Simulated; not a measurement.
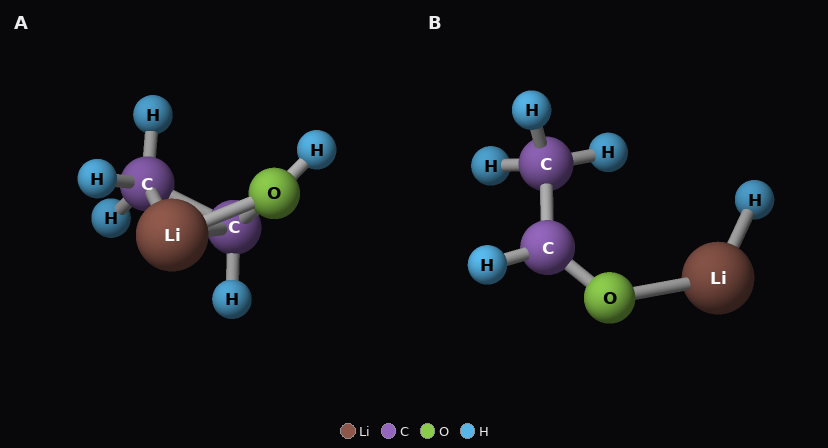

2 stationary structures of one formula. Geometries: PBE0-D4/def2-TZVP. Electronic energies: PBE-D4/def2-TZVPP, without zero-point energy. No frequency run is at hand to confirm each as a minimum. Each is one conformer, not always the lowest.

### Which is lowest in energy, and by how much?

B is lowest; A lies 0.796 eV above it.

Of two timed runs behind this (PBE-D4/def2-TZVPP), the shorter took 1.8 s of wall time and the longer 2.3 s, on 2 threads of Arm Neoverse V1 or Arm Neoverse V2. Shared hosts; development build.
